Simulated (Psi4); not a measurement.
**Run report: B2NH5, single-point calculation**

System: B2NH5, SMILES BNB.
Method: wB97X-D/def2-TZVPD, RKS (Psi4 1.11).

The geometry comes from this level: PBE0-D4/def2-TZVP.

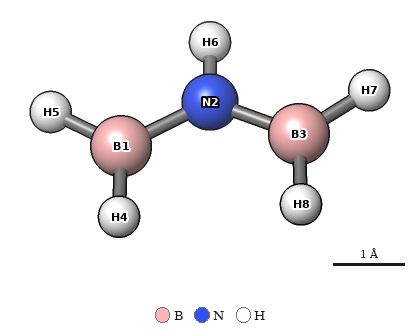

Fig. 1: The structure (ball-and-stick view, seen at an oblique angle; atoms are numbered from 1 in the order of the input). Bond lengths as drawn: B–H 1.19 to 1.20 Å, B–N 1.42 Å and H–N 1.01 Å.

**The input (b2h5n.py)**
```python
import psi4

psi4.set_memory('1600 MB')
psi4.set_num_threads(1)
psi4.set_output_file('run.log', False)

mol = psi4.geometry("""
0 1
B     -1.56507118     1.23758164    -1.31014712
N      0.49132879     0.71374956     0.32276522
B      1.31373760    -1.72135153     1.07279752
H     -2.73896905    -0.49397441    -2.15447675
H     -2.07454134     3.38487743    -1.80298770
H      1.45697884     2.21003470     1.01383807
H      3.08327714    -1.91656024     2.46722643
H      0.20730296    -3.52263847     0.28515967
units bohr
symmetry c1
""")

options = {'basis': 'def2-TZVPD', 'puream': True, 'scf_type': 'df', 'dft_radial_points': 99, 'dft_spherical_points': 590, 'd_convergence': 1e-10, 'e_convergence': 1e-10}
psi4.set_options(options)

E = psi4.energy('wb97x-d')
print(f'wb97x-d energy: {E:.10f} Eh')
```

Run as:
```bash
python b2h5n.py
```

**Log**
```
:18:12:49,96 INFO     [psi4.driver.driver:534] Return energy(): -107.5118221824919

    h
    h
    h

    -----------------------------------------------------------------------

    Memory:     1.5 GiB
    Threads:    1
                ecpint, einsums, f̶o̶r̶t̶e̶, gauxc, gcp, g̶d̶m̶a̶, geometric, g̶p̶u̶_̶d̶f̶c̶c̶,
                i̶n̶t̶e̶g̶r̶a̶t̶o̶r̶x̶x̶, i̶p̶i̶, libefp, m̶d̶i̶, m̶p̶2̶d̶, m̶r̶c̶c̶, ooo,
                o̶p̶e̶n̶f̶e̶r̶m̶i̶o̶n̶p̶s̶i̶4̶, pcmsolver, p̶s̶i̶4̶f̶o̶c̶k̶c̶i̶, p̶s̶i̶x̶a̶s̶,
                p̶y̶e̶i̶n̶s̶u̶m̶s̶, r̶e̶s̶p̶, s̶i̶m̶i̶n̶t̶, s̶n̶s̶m̶p̶2̶,
                v̶2̶r̶d̶m̶_̶c̶a̶s̶s̶c̶f̶

   => Loading Basis Set <=

    Name: DEF2-TZVPD
    Role: ORBITAL
    Keyword: BASIS

   => WB97X-D: Empirical Dispersion <=

    Chai and Head-Gordon Dispersion Correction

        s6 =       1.000000

         ---------------------------------------------------------
                                   SCF
                              RKS Reference
                        1 Threads,   1525 MiB Core
         ---------------------------------------------------------

  ==> Geometry <==

    Molecular point group: c1
    Full point group: C1

    Geometry (in Bohr), charge = 0, multiplicity = 1:

       Center              X                  Y                   Z               Mass
    ------------   -----------------  -----------------  -----------------  -----------------
         B           -1.663623492204     1.132181634856    -1.351887998995    11.009305360000
         N            0.392776477796     0.608349554856     0.281024341005    14.003074004430
         B            1.215185287796    -1.826751535144     1.031056641005    11.009305360000
         H           -2.837521362204    -0.599374415144    -2.196217628995     1.007825032230
         H           -2.173093652204     3.279477424856    -1.844728578995     1.007825032230
         H            1.358426527796     2.104634694856     0.972097191005     1.007825032230
         H            2.984724827796    -2.021960245144     2.425485551005     1.007825032230
         H            0.108750647796    -3.628038475144     0.243418791005     1.007825032230

  Running in c1 symmetry.

  Rotational constants: A =      1.67072  B =      0.34632  C =      0.28686 [cm^-1]
  Rotational constants: A =  50087.05710  B =  10382.50443  C =   8599.84893 [MHz]
  Nuclear repulsion =   58.239730890827737

  Charge       = 0
  Multiplicity = 1
  Electrons    = 22
  Nalpha       = 11
  Nbeta        = 11

  ==> Algorithm <==

  SCF Algorithm Type is DF.
  DIIS enabled.
  MOM disabled.
  Fractional occupation disabled.
  Guess Type is SAD.
  Energy threshold   = 1.00e-10
  Density threshold  = 1.00e-10
  Integral threshold = 1.00e-12

  ==> Primary Basis <==

  Basis Set: DEF2-TZVPD
    Blend: DEF2-TZVPD
    Number of shells: 64
    Number of basis functions: 156
    Number of Cartesian functions: 174
    Spherical Harmonics?: true
    Max angular momentum: 3

  ==> DFT Potential <==

   => LibXC <=

    Version 7.1.2

   => Composite Functional: WB97X-D <=

    wB97X-D Hyb-GGA Exchange-Correlation Functional

    Deriv               =              1
    GGA                 =           TRUE
    Meta                =          FALSE

    Exchange Hybrid     =           TRUE
    MP2 Hybrid          =          FALSE

   => Exchange-Correlation Functionals <=

    1.0000   wB97X-D range-separated functional

   => Exact (HF) Exchange <=

    0.7780            HF,LR [omega = 0.2000]
    0.2220               HF

   => LibXC Density Thresholds  <==

    XC_HYB_GGA_XC_WB97X_D:  1.00E-14

   => Molecular Quadrature <=

    Radial Scheme          =       TREUTLER
    Pruning Scheme         =           NONE
    Nuclear Scheme         =       TREUTLER

    Blocking Scheme        =         OCTREE
    BS radius alpha        =              1
    Pruning alpha          =              1
    Radial Points          =             99
    Spherical Points       =            590
    Total Points           =         447488
    Total Blocks           =           3153
    Max Points             =            256
    Max Functions          =            155
    Weights Tolerance      =       1.00E-15

   => Loading Basis Set <=

    Name: (DEF2-TZVPD AUX)
    Role: JKFIT
    Keyword: DF_BASIS_SCF

  ==> Integral Setup <==

  DFHelper Memory: AOs need 0.178 GiB; user supplied 0.178 GiB.
  SCF_SUBTYPE=INCORE selected. In-core MEM_DF algorithm will be used.
  Using in-core AOs.

  ==> MemDFJK: Density-Fitted J/K Matrices <==

    J tasked:                   Yes
    K tasked:                   Yes
    wK tasked:                  Yes
    Omega:                2.000E-01
    Memory [MiB]:               182
    Algorithm:                 Core
    Schwarz Cutoff:           1E-12
    Mask sparsity (%):       0.2137
    Fitting Condition:        1E-10

   => Auxiliary Basis Set <=

  Basis Set: (DEF2-TZVPD AUX)
    Blend: DEF2-UNIVERSAL-JKFIT
    Number of shells: 105
    Number of basis functions: 317
    Number of Cartesian functions: 371
    Spherical Harmonics?: true
    Max angular momentum: 4

  Cached 50.0% of DFT collocation blocks in 0.932 [GiB].

  Minimum eigenvalue in the overlap matrix is 9.6490048172E-06.
  Reciprocal condition number of the overlap matrix is 8.4815736133E-07.
    Using symmetric orthogonalization.

  ==> Pre-Iterations <==

  SCF Guess: Superposition of Atomic Densities via on-the-fly atomic UHF (no occupation information).

   -------------------------
    Irrep   Nso     Nmo
   -------------------------
     A        156     156
   -------------------------
    Total     156     156
   -------------------------

  ==> Iterations <==

                           Total Energy        Delta E     RMS |[F,P]|

   @DF-RKS iter SAD:  -106.54198011903708   -1.06542e+02   0.00000e+00
   @DF-RKS iter   1:  -107.33806990096090   -7.96090e-01   4.13944e-03 ADIIS/DIIS
   @DF-RKS iter   2:  -107.33719055566097    8.79345e-04   4.12323e-03 ADIIS/DIIS
   @DF-RKS iter   3:  -107.51044074963048   -1.73250e-01   3.46645e-04 ADIIS/DIIS
   @DF-RKS iter   4:  -107.51174693094222   -1.30618e-03   7.09559e-05 DIIS
   @DF-RKS iter   5:  -107.51181977865284   -7.28477e-05   1.06834e-05 DIIS
   @DF-RKS iter   6:  -107.51182211730867   -2.33866e-06   1.46748e-06 DIIS
   @DF-RKS iter   7:  -107.51182217861938   -6.13107e-08   3.53604e-07 DIIS
   @DF-RKS iter   8:  -107.51182218236454   -3.74516e-09   6.11518e-08 DIIS
   @DF-RKS iter   9:  -107.51182218248644   -1.21901e-10   1.25654e-08 DIIS
   @DF-RKS iter  10:  -107.51182218249190   -5.45697e-12   1.57184e-09 DIIS
   @DF-RKS iter  11:  -107.51182218249211   -2.13163e-13   3.79154e-10 DIIS
   @DF-RKS iter  12:  -107.51182218249191    1.98952e-13   1.46457e-10 DIIS
   @DF-RKS iter  13:  -107.51182218249190    1.42109e-14   1.74163e-11 DIIS
  Energy and wave function converged.

  ==> Post-Iterations <==

   Electrons on quadrature grid:
      Ntotal   =   22.0000005705 ; deviation = 5.705e-07

    Orbital Energies [Eh]
    ---------------------

    Doubly Occupied:

       1A    -14.444355     2A     -6.860106     3A     -6.860088
       4A     -0.982543     5A     -0.637241     6A     -0.629975
       7A     -0.521970     8A     -0.477824     9A     -0.425897
      10A     -0.420333    11A     -0.410261

    Virtual:

      12A      0.019673    13A      0.050000    14A      0.066442
      15A      0.073979    16A      0.093052    17A      0.129146
      18A      0.137791    19A      0.140949    20A      0.150685
      21A      0.169041    22A      0.170533    23A      0.176387
      24A      0.187358    25A      0.208358    26A      0.208896
      27A      0.211175    28A      0.226424    29A      0.228969
      30A      0.247453    31A      0.263490    32A      0.277123
      33A      0.296021    34A      0.298625    35A      0.304256
      36A      0.314283    37A      0.317673    38A      0.331264
      39A      0.336116    40A      0.345979    41A      0.358624
      42A      0.368701    43A      0.383396    44A      0.383704
      45A      0.399501    46A      0.407269    47A      0.417740
      48A      0.432042    49A      0.440802    50A      0.473077
      51A      0.482342    52A      0.505912    53A      0.525549
      54A      0.526299    55A      0.533789    56A      0.556094
      57A      0.556931    58A      0.563562    59A      0.564557
      60A      0.608575    61A      0.642908    62A      0.660405
      63A      0.689994    64A      0.712463    65A      0.734849
      66A      0.765294    67A      0.765316    68A      0.780286
      69A      0.802260    70A      0.819655    71A      0.837984
      72A      0.848728    73A      0.864235    74A      0.875863
      75A      0.948982    76A      0.998869    77A      1.021948
      78A      1.030197    79A      1.114313    80A      1.133843
      81A      1.172378    82A      1.213236    83A      1.238246
      84A      1.288865    85A      1.356156    86A      1.356478
      87A      1.376313    88A      1.447405    89A      1.540733
      90A      1.600813    91A      1.605501    92A      1.626242
      93A      1.654285    94A      1.697058    95A      1.706326
      96A      1.734809    97A      1.871886    98A      1.917391
      99A      1.927429   100A      1.977102   101A      2.006659
     102A      2.017427   103A      2.018703   104A      2.045986
     105A      2.051446   106A      2.082382   107A      2.089791
     108A      2.093301   109A      2.154294   110A      2.155523
     111A      2.157075   112A      2.185078   113A      2.216078
     114A      2.232413   115A      2.343197   116A      2.363437
     117A      2.374758   118A      2.465756   119A      2.482685
     120A      2.566186   121A      2.581413   122A      2.583743
     123A      2.699931   124A      2.770410   125A      2.790805
     126A      2.825792   127A      2.842065   128A      2.961380
     129A      2.985982   130A      2.990432   131A      3.141894
     132A      3.203095   133A      3.243303   134A      3.250080
     135A      3.277566   136A      3.312059   137A      3.478322
     138A      3.527601   139A      3.600772   140A      3.758590
     141A      3.913228   142A      4.459939   143A      4.566926
     144A      4.736810   145A      4.847941   146A      4.890556
     147A      4.944114   148A      5.085812   149A      5.155125
     150A      5.269855   151A      5.424869   152A      5.471437
     153A      5.808595   154A     15.052309   155A     15.134856
     156A     32.333668

    Final Occupation by Irrep:
              A
    DOCC [    11 ]
    NA   [    11 ]
    NB   [    11 ]

  @DF-RKS Final Energy:  -107.51182218249190

   => Energetics <=

    Nuclear Repulsion Energy =             58.2397308908277367
    One-Electron Energy =                -258.4151469512609083
    Two-Electron Energy =                 104.1223726328970969
    DFT Exchange-Correlation Energy =     -11.4566498506642720
    Empirical Dispersion Energy =          -0.0021289042915369
    VV10 Nonlocal Energy =                  0.0000000000000000
    Total Energy =                       -107.5118221824918976

Computation Completed

Properties will be evaluated at   0.000000,   0.000000,   0.000000 [a0]

Properties computed using the SCF density matrix

 Multipole Moments:

 ------------------------------------------------------------------------------------
     Multipole            Electronic (a.u.)      Nuclear  (a.u.)        Total (a.u.)
 ------------------------------------------------------------------------------------

 L = 1.  Multiply by 2.5417464519 to convert [e a0] to [Debye]
 Dipole X            :          0.2966875           -0.0514687            0.2452188
 Dipole Y            :          0.4599447           -0.0796636            0.3802811
 Dipole Z            :          0.2124620           -0.0369311            0.1755309
 Magnitude           :                                                    0.4853422

 ------------------------------------------------------------------------------------

	total time  =         63 seconds =       1.05 minutes
```

**Standard output**
```
wb97x-d energy: -107.5118221825 Eh
```

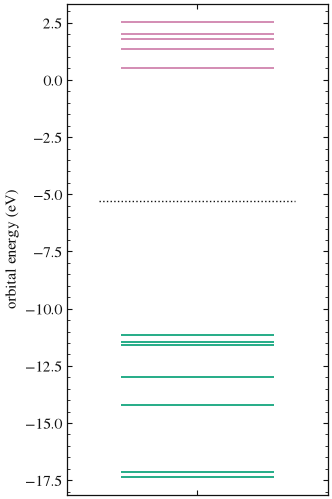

Fig. 2: Orbital energies near the frontier; the dotted line parts filled from empty levels, and levels within 0.02 eV of each other stand side by side. Highest filled −11.16 eV, lowest empty 0.54 eV, 11.70 eV apart.

**Key numbers**

```csv
quantity,value
outcome,converged
total energy,−107.511822 hartree
dispersion energy,−0.002129 hartree
basis functions,156
HOMO,−11.16 eV
LUMO,0.54 eV
dipole moment,1.23 D
hardware,"1 thread of Intel Xeon @ 2.50GHz (Skylake/Cascade Lake), 64 GiB of memory available, shared host"
wall time,64 s
peak memory,1.4 GiB
```
